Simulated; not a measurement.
**SnO2 monolayer (2H): modes against uniaxial strain along the armchair direction, normal to a, with the width clamped**

Wanted: the shifts of the zone-centre modes of SnO2 monolayer (2H) with strain.

Program: an electronic-structure code. Level of theory: DFT PBE, scalar-relativistic, plane waves, PAW; PAW set soft_1. Results are calculated unless marked as measured.

### 1. Set-up

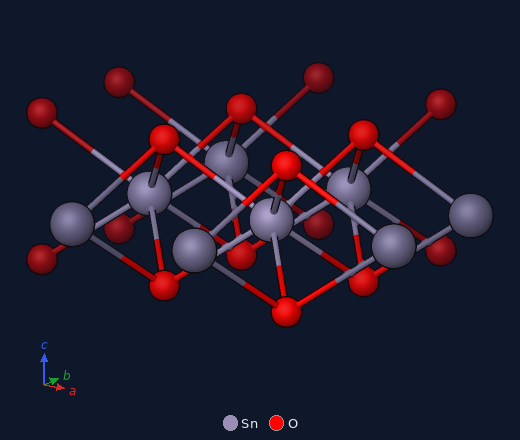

The cell as given, slightly off an axis (tin purple, oxygen red). 2×2×1 cells are drawn. Some periodic images of atoms are drawn too.

The cell holds 3 atoms: 1 Sn and 2 O. Cell: a = 3.320 Å, b = 3.320 Å, c = 28.700 Å, α = 90.0°, β = 90.0°, γ = 120.0°. Vacuum lies along c. The height across the vacuum is the one that the program set for its solve, not the one typed.

### 2. Bringing the structure to rest

Harmonic phonons are second derivatives at a point where the forces vanish, and they are wanted at zero stress, so atoms and cell are relaxed first. The program lengthens the typed cell of 20.0 Å along the normal to 28.7 Å, as its cut-off of the electrostatics needs, and moves no atom.

input.yaml

```yaml
crystal:
  lattice:
    - [3.32, 0.0, 0.0]
    - [-1.66, 2.8752, 0.0]
    - [0.0, 0.0, 20.0]
  atoms:
    - { symbol: Sn, position: [0.333333, 0.666667, 0.5] }
    - { symbol: O, position: [0.666667, 0.333333, 0.56125] }
    - { symbol: O, position: [0.666667, 0.333333, 0.43875] }
  periodic: [true, true, false]
kpoints:
  mp_grid: { grid: [15, 15, 1] }
hamiltonian:
  xc: pbe
  pseudopotentials: { kind: paw, paw: { folder: soft_1 } }
scf:
  occupations: { method: gaussian, width: 0.1 }
output:
  forces: true
  stress: true
  eigenvalues: true
  write_density: true
  write_potential: true
  elf: true
  volumetric_format: npy
relax:
  adjacent_minimum: "off"
  f_tol: 0.005
  max_steps: 80
  cell: { stress_2d_tol: 0.02 }
```

The run is started by

```console
$ dft run input.yaml --threads 4 --pin off --max-ram 16384MiB --backend cpu --events-out ev --progress --plain --runs-dir out
```

Numbers of over 12 decimals in the logs are rounded to 6 here.

Output:

```text
Warning: crystal.periodic: the lattice vector that does not repeat stood 0.000° off the slab's normal, 20.000 Å along it as the deck builds it. The run solves the slab on a vector along the normal, 28.700 Å long, with every atom where it was (on the deck's vector they left 17.55 Å outside them, and the widest stretch free of ions among them is 1.23 Å). A fractional position that the run reports is one of the run's ce [...]
Warning: the atoms were moved onto the symmetric positions of the space group found under crystal.symmetry.tolerance 1.0e-5 (fractional; no operation is sought that the atoms, as they stand in a round, miss by more than twice it, and no atom is moved by as much as it), and the run uses the moved positions. Before a round's move an operation carried an atom to 4.43e-6 Å from where it should land, the largest such dist [...]
crystal.periodic: the lattice vector that does not repeat stood 0.000° off the slab's normal, 20.000 Å along it as the deck builds it. The run solves the slab on a vector along the normal, 28.700 Å long, with every atom where it was (on the deck's vector they left 17.55 Å outside them, and the widest stretch free of ions among them is 1.23 Å). A fractional position that the run reports is one of the run's cell, which [...]
Engine: dft, aarch64-unknown-linux-gnu
Pseudopotentials: kind: paw
Pseudopotential: Sn, paw, valence charge 14, recommended cutoff 420 eV (normal), soft_1/Sn.paw
Pseudopotential: O, paw, valence charge 6, recommended cutoff 420 eV (normal), soft_1/O.paw
Functional definition: PBE
  parameter kappa = 0.804
  parameter beta = 0.066725
  exchange = pbe_x(kappa = kappa, mu = beta*pi^2/3)
  correlation = pbe_c(beta = beta)
Crystal: 3 atoms, lattice volume = 273.961 Å³
Basis set: ecut = 420 eV, 5447 PW (Γ), exchange–correlation on 48×48×384 points (8 copies of the dense FFT grid, shifted against one another)
Bands: 17, of which v1, the nominal top of the filled ones, is band 13 counted from 1 (12 counted from 0)
Symmetry: 12 space group operations
Space group: P-6m2 (ITA 187), of the structure as read, at distance tolerance 6.5e-5 Å
k-points: 27 of 225 (time reversal used)
Non-local potential: Sn, projectors of the file, l = 0: 2, l = 1: 2, l = 2: 2, l = 3: 1
Non-local potential: O, projectors of the file, l = 0: 2, l = 1: 2, l = 2: 1
PAW form: soft (Blöchl's): semilocal exchange-correlation on the pseudo side does not see the compensation charge
PAW one-centre angular grid: Sn, 590 points (default); XC on 64 Gauss nodes
PAW one-centre angular grid: O, 110 points (default); XC on 64 Gauss nodes
Initial density: superposition of atomic densities (neutral atoms: chi_scale 0, normalization atom)
Initial wavefunctions: pseudopotential atomic-orbital guess
Functional: x = pbe(κ = 0.804, μ = 0.219515), c = pbe(β = 0.066725)
SCF iter   1: F=—  HF=-7159.805420 eV  |F-HF|=—  |Δ(HF+E_count)|=         —  Δρ=5.85e-2  dr2=1.22e1  ethr=3.10e-3  ⟨swp⟩=9.2  Hψ=3349  notcnv=0
preconditioner: auto → none  [insulator: Δε(μ)=1.614 eV  Ē_g=17.567 eV  σ=0.100 eV  W_gap=1.00  n_scr=16 (ndim 8)  ℏωp=11.4 eV  f_vac=0.800  D(μ)=0.00/eV (n_scr^D=0)  ε∞_Penn≈1.4]
SCF iter   2: F=—  HF=-7158.680015 eV  |F-HF|=—  |Δ(HF+E_count)|=    1.13e0  Δρ=5.87e-2  dr2=8.17e0  ethr=3.10e-3  ⟨swp⟩=5.6  Hψ=1832  notcnv=0
preconditioner: auto → LDOS  [insulator: Δε(μ)=0.262 eV  Ē_g=17.814 eV  σ=0.100 eV  W_gap=0.59  n_scr=16 (ndim 8)  ℏωp=11.4 eV  f_vac=0.808  D(μ)=3.30/eV (n_scr^D=12)  ε∞_Penn≈1.4  β→1.0]
SCF iter   3: F=—  HF=-7156.727032 eV  |F-HF|=—  |Δ(HF+E_count)|=    1.95e0  Δρ=6.00e-3  dr2=7.12e-2  ethr=3.10e-3  ⟨swp⟩=5.4  Hψ=1709  notcnv=0
SCF iter   4: F=—  HF=-7156.719180 eV  |F-HF|=—  |Δ(HF+E_count)|=   7.85e-3  Δρ=1.69e-3  dr2=6.96e-3  ethr=2.74e-4  ⟨swp⟩=3.6  Hψ=1236  notcnv=0
SCF iter   5: F=—  HF=-7156.717262 eV  |F-HF|=—  |Δ(HF+E_count)|=   1.92e-3  Δρ=4.18e-4  dr2=4.58e-4  ethr=2.68e-5  ⟨swp⟩=2.9  Hψ=853  notcnv=0
SCF iter   6: F=—  HF=-7156.717251 eV  |F-HF|=—  |Δ(HF+E_count)|=   1.13e-5  Δρ=1.05e-4  dr2=2.86e-5  ethr=1.76e-6  ⟨swp⟩=3.1  Hψ=1044  notcnv=0
SCF iter   7: F=—  HF=-7156.717223 eV  |F-HF|=—  |Δ(HF+E_count)|=   2.74e-5  Δρ=4.63e-5  dr2=4.86e-6  ethr=1.10e-7  ⟨swp⟩=3.0  Hψ=1033  notcnv=0
SCF iter   8: F=—  HF=-7156.717223 eV  |F-HF|=—  |Δ(HF+E_count)|=   4.26e-7  Δρ=7.85e-6  dr2=1.56e-7  ethr=1.87e-8  ⟨swp⟩=3.0  Hψ=960  notcnv=0
SCF iter   9: F=-7156.717223 eV  HF=-7156.717223 eV  |F-HF|=9.70e-9  |Δ(HF+E_count)|=   2.07e-7  Δρ=9.05e-7  dr2=1.88e-9  ethr=3.85e-10  ⟨swp⟩=21.4  Hψ=5392  notcnv=0
SCF 1 converged in 9 iterations: F = -7156.717223 eV  dr2 = 1.88e-9
  greatest PAW one-centre occupation: 0.994 electrons in one spin orbital (limit 2), on the Sn atom at site 0 (counted from 0), in its partial waves of l = 2
relax step   1: F+E_penalty+E_count = -7156.71722296 eV  Δ(F+E_penalty+E_count) = +0.000e0 eV  max|allowed force component| = 1.490e-1 eV/Å  Δτ_max = 0.0000 Å  P = -9.928 N/m  Ω = 273.961 Å³  fix = [c, alpha, beta]  reactions: c -0.000 N/m  (9 SCF iters, dr2 threshold 1.00e-7 eV, accepted)
Crystal: 3 atoms, lattice volume = 247.851 Å³
Basis set: ecut = 420 eV, 4811 PW (Γ), exchange–correlation on 48×48×384 points (8 copies of the dense FFT grid, shifted against one another)
Initial density: handed on by an earlier stage of this run
Initial wavefunctions: those handed on with the density
iter 1 solved again at ethr=1.84e-4 eV; its pass at ethr=3.10e-3 eV (dr2=4.80e-2 eV) is discarded
SCF iter   1: F=—  HF=-7157.069557 eV  |F-HF|=—  |Δ(HF+E_count)|=         —  Δρ=4.26e-3  dr2=4.82e-2  ethr=1.84e-4  ⟨swp⟩=2.3  Hψ=4120  notcnv=0
preconditioner: auto → none  [insulator: Δε(μ)=0.777 eV  Ē_g=18.174 eV  σ=0.100 eV  W_gap=1.00  n_scr=16 (ndim 8)  ℏωp=12.0 eV  f_vac=0.806  D(μ)=0.00/eV (n_scr^D=0)  ε∞_Penn≈1.4]
SCF iter   2: F=—  HF=-7157.065168 eV  |F-HF|=—  |Δ(HF+E_count)|=   4.39e-3  Δρ=3.64e-3  dr2=2.40e-2  ethr=1.84e-4  ⟨swp⟩=2.5  Hψ=837  notcnv=0
SCF iter   3: F=—  HF=-7157.059718 eV  |F-HF|=—  |Δ(HF+E_count)|=   5.45e-3  Δρ=1.17e-3  dr2=1.81e-3  ethr=9.24e-5  ⟨swp⟩=3.0  Hψ=955  notcnv=0
SCF iter   4: F=—  HF=-7157.059666 eV  |F-HF|=—  |Δ(HF+E_count)|=   5.21e-5  Δρ=2.37e-4  dr2=4.96e-5  ethr=6.95e-6  ⟨swp⟩=3.1  Hψ=1091  notcnv=0
SCF iter   5: F=—  HF=-7157.059689 eV  |F-HF|=—  |Δ(HF+E_count)|=   2.31e-5  Δρ=3.72e-5  dr2=1.60e-6  ethr=1.91e-7  ⟨swp⟩=3.8  Hψ=1115  notcnv=0
SCF iter   6: F=-7157.059690 eV  HF=-7157.059690 eV  |F-HF|=1.62e-7  |Δ(HF+E_count)|=   1.24e-6  Δρ=1.16e-5  dr2=1.20e-7  ethr=1.15e-9  ⟨swp⟩=23.3  Hψ=6114  notcnv=0
SCF 2 converged in 6 iterations: F = -7157.059690 eV  dr2 = 1.20e-7
[...]
SCF iter   6: F=—  HF=-7156.528005 eV  |F-HF|=—  |Δ(HF+E_count)|=   7.63e-5  Δρ=4.28e-5  dr2=3.00e-6  ethr=3.03e-7  ⟨swp⟩=3.0  Hψ=961  notcnv=0
SCF iter   7: F=-7156.528004 eV  HF=-7156.528004 eV  |F-HF|=1.43e-7  |Δ(HF+E_count)|=   7.30e-7  Δρ=7.37e-6  dr2=8.79e-8  ethr=1.15e-9  ⟨swp⟩=26.7  Hψ=7291  notcnv=0
SCF 3 converged in 7 iterations: F = -7156.528004 eV  dr2 = 8.79e-8
  greatest PAW one-centre occupation: 0.996 electrons in one spin orbital (limit 2), on the Sn atom at site 0 (counted from 0), in its partial waves of l = 2
relax step   3: F+E_penalty+E_count = -7156.52800398 eV  Δ(F+E_penalty+E_count) = +5.317e-1 eV  max|allowed force component| = 4.001e0 eV/Å  Δτ_max = 0.1730 Å  P = +12.302 N/m  Ω = 223.069 Å³  energy of the carried Pulay correction = +1.660e-2 eV  fix = [c, alpha, beta]  (7 SCF iters, dr2 threshold 3.00e-7 eV, rejected (line search))
[...]
relax step   4: F+E_penalty+E_count = -7157.15446229 eV  Δ(F+E_penalty+E_count) = -9.477e-2 eV  max|allowed force component| = 2.212e-1 eV/Å  Δτ_max = 0.0615 Å  P = -0.318 N/m  Ω = 240.433 Å³  energy of the carried Pulay correction = +1.057e-2 eV  fix = [c, alpha, beta]  reactions: c -0.000 N/m  (11 SCF iters, accepted)
[...]
relax step   5: F+E_penalty+E_count = -7157.15745780 eV  Δ(F+E_penalty+E_count) = -2.996e-3 eV  max|allowed force component| = 7.181e-3 eV/Å  Δτ_max = 0.0100 Å  P = +0.068 N/m  Ω = 239.250 Å³  energy of the carried Pulay correction = +1.096e-2 eV  fix = [c, alpha, beta]  reactions: c +0.000 N/m  (5 SCF iters, dr2 threshold 3.00e-7 eV, accepted)
[...]
relax step   6: F+E_penalty+E_count = -7157.15743184 eV  Δ(F+E_penalty+E_count) = +2.597e-5 eV  max|allowed force component| = 3.786e-4 eV/Å  Δτ_max = 0.0002 Å  P = +0.016 N/m  Ω = 239.363 Å³  energy of the carried Pulay correction = +1.093e-2 eV  fix = [c, alpha, beta]  reactions: c +0.000 N/m  (5 SCF iters, dr2 threshold 7.40e-9 eV, accepted)
[...]
relax step   7: F+E_penalty+E_count = -7157.15278171 eV  Δ(F+E_penalty+E_count) = +4.650e-3 eV  max|allowed force component| = 7.446e-4 eV/Å  Δτ_max = 0.0000 Å  P = -0.122 N/m  Ω = 239.363 Å³  fix = [c, alpha, beta]  reactions: c -0.000 N/m  stress off target by 1.22e-1 N/m on what of the cell is left free  SCF on the basis re-selected at this cell (its energy is not comparable with the rows above)  (8 SCF iters)
[...]
relax step   8: F+E_penalty+E_count = -7157.15291391 eV  Δ(F+E_penalty+E_count) = -1.322e-4 eV  max|allowed force component| = 3.331e-4 eV/Å  Δτ_max = 0.0001 Å  P = -0.003 N/m  Ω = 239.088 Å³  energy of the carried Pulay correction = +9.517e-5 eV  fix = [c, alpha, beta]  reactions: c -0.000 N/m  (4 SCF iters, dr2 threshold 2.39e-8 eV, accepted)
iter 1 solved again at ethr=1.16e-7 eV; its pass at ethr=3.10e-3 eV (dr2=3.02e-5 eV) is discarded
SCF iter   1: F=—  HF=-7157.152772 eV  |F-HF|=—  |Δ(HF+E_count)|=         —  Δρ=4.68e-6  dr2=1.22e-8  ethr=1.16e-7  ⟨swp⟩=6.9  Hψ=6612  notcnv=0
eigensolver tolerance schedule: the retry pair's looser diagonalisation over-reported the residual by 2466.82 of it (diagonalisation noise at 0.10 of the residual, at the tolerance the schedule requests for it); recorded, not acted on — ethr = c·dr2/N_el stays at c = 1.0e-1
preconditioner: auto → none  [insulator: Δε(μ)=0.650 eV  Ē_g=18.663 eV  σ=0.100 eV  W_gap=1.00  n_scr=16 (ndim 8)  ℏωp=12.2 eV  f_vac=0.810  D(μ)=0.00/eV (n_scr^D=0)  ε∞_Penn≈1.4]
SCF iter   2: F=—  HF=-7157.152803 eV  |F-HF|=—  |Δ(HF+E_count)|=   3.07e-5  Δρ=1.98e-6  dr2=3.44e-9  ethr=4.71e-11  ⟨swp⟩=5.3  Hψ=1601  notcnv=0
SCF iter   3: F=—  HF=-7157.152803 eV  |F-HF|=—  |Δ(HF+E_count)|=   1.39e-9  Δρ=7.77e-7  dr2=4.65e-10  ethr=1.32e-11  ⟨swp⟩=3.3  Hψ=818  notcnv=0
SCF iter   4: F=—  HF=-7157.152803 eV  |F-HF|=—  |Δ(HF+E_count)|=  1.82e-10  Δρ=2.08e-7  dr2=1.08e-10  ethr=1.79e-12  ⟨swp⟩=3.3  Hψ=956  notcnv=0
SCF iter   5: F=—  HF=-7157.152803 eV  |F-HF|=—  |Δ(HF+E_count)|=  3.64e-12  Δρ=8.81e-8  dr2=1.36e-11  ethr=1.00e-12  ⟨swp⟩=1.9  Hψ=666  notcnv=0
SCF iter   6: F=-7157.152803 eV  HF=-7157.152803 eV  |F-HF|=5.46e-12  |Δ(HF+E_count)|=    0.00e0  Δρ=3.66e-8  dr2=2.08e-12  ethr=1.00e-12  ⟨swp⟩=16.6  Hψ=4111  notcnv=0
SCF 9 converged in 6 iterations: F = -7157.152803 eV  dr2 = 2.08e-12
relax step   9: F+E_penalty+E_count = -7157.15280276 eV  Δ(F+E_penalty+E_count) = +1.112e-4 eV  max|allowed force component| = 3.937e-4 eV/Å  Δτ_max = 0.0000 Å  P = -0.005 N/m  Ω = 239.088 Å³  fix = [c, alpha, beta]  reactions: c -0.000 N/m  stress off target by 4.76e-3 N/m on what of the cell is left free  SCF on the basis re-selected at this cell (its energy is not comparable with the rows above)  (6 SCF iters)
basis re-selected at this cell: Δ(F+E_penalty+E_count) = +1.112e-4 eV, ΔP = -0.002 N/m vs the last step (what re-selecting the basis moved, of the pressure what is left beyond the Pulay correction that the steps carried, after the strain that the cell walked since its last selection, with what the two solves' SCF thresholds leave and, on support functions, any second-order correction that the steps lacked; it is no m [...]
WARN: The output density's exchange-correlation potential varies sharply where the density is thin. Do not read a vacuum level from v_tot or v_xc, or from such a field of the output density. On a cell that repeats whose density bears no net charge and no dipole along the vacuum's axis use v_es (v_loc + v_h of the components); under efield.dipole_correction with no amplitude use v_es + v_field, which holds any externa [...]
SCF converged after 6 iterations
Free energy (F): -7157.152803 eV
Harris-Foulkes:  -7157.152803 eV  (|F-HF|=5.46e-12)
Internal energy: -7157.152803 eV  (E = F + TS)
E sigma→0 (E₀):  -7157.152803 eV
Entropy (-TS):   -0.000000 eV (-0.000 meV/atom)
Fermi energy:    -8.110174 eV
--- Per-component energies (eV) ---
  E_band       = -525.917025
  E_kinetic    = 503.439749
  E_local      = -46079.604720  (includes V_loc(G=0)·N_el)
  E_nonlocal   = 249.414224
  E_hartree    = 22737.435717
  E_xc         = -267.488480
  E_vxc        = -261.181817  (∫ρ·V_xc dr)
  E_paw        = -4696.752418  (= ΣΔE_a)
  E_vpaw       = -412.857595  (= ΣTr[D̂ρ^β])
  E_aug_tail   = 0.001687  (compensation charges beyond the density's cutoff)
  E_ewald      = 20396.401439
  E_smearing   = -0.000000  (= −TS)
  E_closure    = -0.000000  (closes the sum)
  Σ components = -7157.152803   (vs F -7157.152803, Δ=0.00e0)
--- Forces (eV/Å), atoms counted from 1 ---
  atom   1  Sn     0.00000000     0.00000000     0.00000000
  atom   2  O      0.00000000    -0.00000000    -0.00039368
  atom   3  O      0.00000000    -0.00000000     0.00039368
  max |Σ_I F_I| component: 1.85e-17 eV/Å
--- 2D stress c σ (N/m, compression-positive) ---
       -0.004755       0.000000       0.000000
        0.000000      -0.004755       0.000000
        0.000000       0.000000       0.000000
  P = ½ c Tr σ = -0.0048 N/m
--- Band table (eV; the first three rows and the last of 27) ---
  k-point 0: bands = [... 9 lower, -9.8232, -9.2641, -9.2641, -9.1263, -7.8015, -2.7604, -0.3422, -0.1031]
  k-point 1: bands = [... 9 lower, -9.8835, -9.4393, -9.2718, -9.0976, -7.5176, -2.5418, -0.2633, -0.0113]
  k-point 2: bands = [... 9 lower, -10.0514, -9.8809, -9.2936, -9.0249, -6.9339, -1.9684, -0.0517, 0.2632]
  k-point 26: bands = [... 9 lower, -11.6917, -11.4613, -10.3730, -8.4516, -3.7964, -3.6211, 1.2365, 1.9065]
--- Relaxed structure (7 steps of the walk, 6 accepted, 2 SCFs on fresh bases) ---
  F+E_penalty+E_count = -7157.15280276 eV   max|allowed force component| = 3.937e-4 eV/Å   (the final SCF, on the basis selected at the relaxed cell)
  cell:  # Å, volume = 239.0884 Å³
    - [3.101509, 0, 0.0]
    - [-1.550754, 2.685985, 0.0]
    - [0.0, 0.0, 28.700000]
  atoms:
    - { symbol: Sn, position: [0.333333, 0.666667, 0.348432] }
    - { symbol: O, position: [0.666667, 0.333333, 0.391298] }
    - { symbol: O, position: [0.666667, 0.333333, 0.305566] }
```

Wall time 37 s (4 threads of Arm Neoverse V1, shared host); peak memory 0.57 GiB; 2.4 min of CPU time.

Step by step:

```csv
step,energy less that of the first step (eV),largest force component (eV/Å),volume (Å³)
1,0.0000,0.1490,273.96
2,-0.3425,1.1153,247.85
3,0.1892,4.0012,223.07
4,-0.4372,0.2212,240.43
5,-0.4402,0.0072,239.25
6,-0.4402,0.0004,239.36
7*,-0.4356,0.0007,239.36
8,-0.4357,0.0003,239.09
9*,-0.4356,0.0004,239.09
```

Relaxation steps marked * repeat the geometry before them on a plane-wave basis chosen anew for their cell, so energy and pressure can jump there. Relaxation step 3 was tried and not accepted.

The run keeps the 12 symmetry operations that it works with, so distortions that break them were not tested.

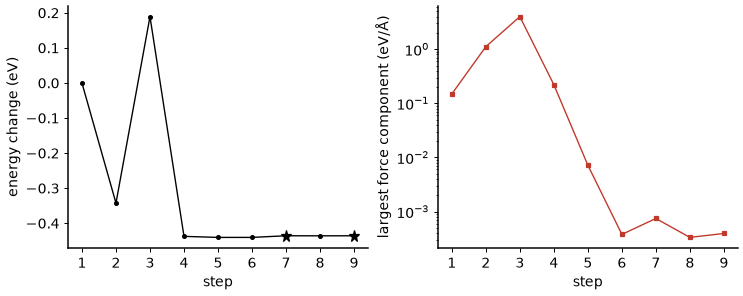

Energy and largest force along the relaxation. Stars mark steps on a basis chosen anew.

```csv
cell as run,before,after,change
a (Å),3.320,3.102,-6.6 %
b (Å),3.320,3.102,-6.6 %
```

The relaxed structure:

```xyz
3
Lattice="3.1015 0.0000 0.0000 -1.5508 2.6860 0.0000 0.0000 0.0000 28.7000" Properties=species:S:1:pos:R:3
Sn    0.0000    1.7907   10.0000
O     1.5508    0.8953   11.2303
O     1.5508    0.8953    8.7697
```

Numbers from this step:

| Item | Value |
| --- | --- |
| gap on the k-mesh | 0.6501 eV |
| area per atom | 2.777 Å² |

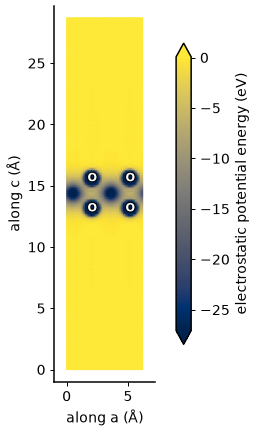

Electrostatic potential energy in the ac plane at fractional y = 0.333, with atoms of O within 0.2 Å of it. With pseudopotentials it is smooth inside the atoms' cores, unlike the true potential.

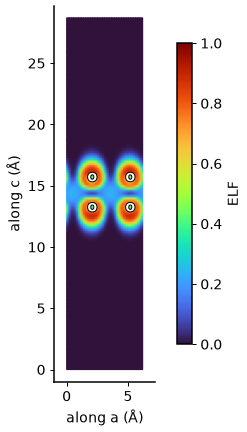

ELF in the ac plane at fractional y = 0.333, with atoms of O within 0.2 Å of it. It is the smooth field of the valence electrons, not physical close to the nuclei.

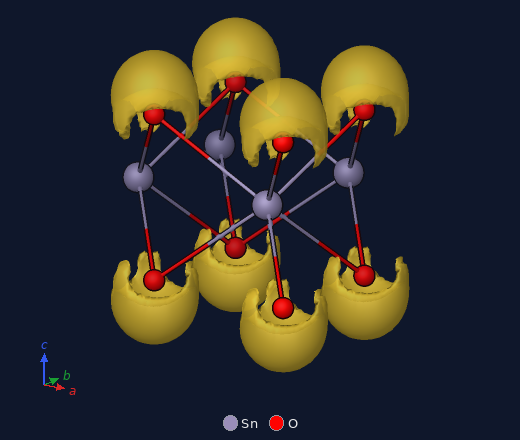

Surface of ELF = 0.81. 2×2×1 cells are drawn.

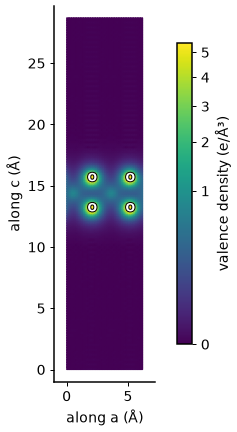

Valence density in the ac plane at fractional y = 0.333, with atoms of O within 0.2 Å of it. It is the smooth field of the valence electrons, not physical close to the nuclei. The colour scale is stretched toward low values.

The cell shrank by 6.6 % in its periodic edges. From the first step to the last the energy fell by 0.436 eV, across changes of basis, and the largest move was 0.005 Å (O2 and 1 other atom alike).

### 3. Bringing the structure to rest

The relaxation is repeated from its end, on the mesh and smearing that suit the cell and gap now reached.

input.yaml, the sections that differ from step 2:

```yaml
crystal:
  lattice:
    - [3.1015086663, 0.0, 0.0]
    - [-1.5507543331, 2.685985295, 0.0]
    - [0.0, 0.0, 28.7]
  atoms:
    - { symbol: Sn, position: [0.3333333333, 0.6666666667, 0.3484320557] }
    - { symbol: O, position: [0.6666666667, 0.3333333333, 0.3912981121] }
    - { symbol: O, position: [0.6666666667, 0.3333333333, 0.3055659994] }
  periodic: [true, true, false]
kpoints:
  mp_grid: { grid: [12, 12, 1] }
scf:
  occupations: { method: gaussian, width: 0.02 }
# hamiltonian, output, relax: as in step 2
```

Output:

```text
[...]
Crystal: 3 atoms, lattice volume = 239.088 Å³
Basis set: ecut = 420 eV, 4631 PW (Γ), exchange–correlation on 48×48×384 points (8 copies of the dense FFT grid, shifted against one another)
Bands: 17, of which v1, the nominal top of the filled ones, is band 13 counted from 1 (12 counted from 0)
Symmetry: 12 space group operations
[...]
--- Relaxed structure (1 steps of the walk, 1 accepted, 1 SCFs on fresh bases) ---
[...]
cell:  # Å, volume = 239.0884 Å³
    - [3.101509, -2.8867610028260496e-11, 0.0]
    - [-1.550754, 2.685985, 0.0]
    - [0.0, 0.0, 28.7]
  atoms:
    - { symbol: Sn, position: [0.333333, 0.666667, 0.348432] }
    - { symbol: O, position: [0.666667, 0.333333, 0.391298] }
    - { symbol: O, position: [0.666667, 0.333333, 0.305566] }
[key lines of the parts left out:]
SCF converged after 6 iterations
Free energy (F): -7157.152813 eV
Fermi energy:    -8.126319 eV
P = ½ c Tr σ = -0.0049 N/m
```

It took 6.3 s on 4 threads; peak memory 0.51 GiB.

Little changed from the start: no atom moved by 0.005 Å and no cell edge by 0.1 %.

(Part 1 of 3 ends here.)

[Logs are printed without paths, hosts, clocks, repeated set-up lines and the standing remarks that a program may print on its own settings, such as how far it seeks lower states.]

[Hosts, paths, dates, database ids (printed as entryN), source tags and the programs' standing remarks are cut or masked in the printed files.]
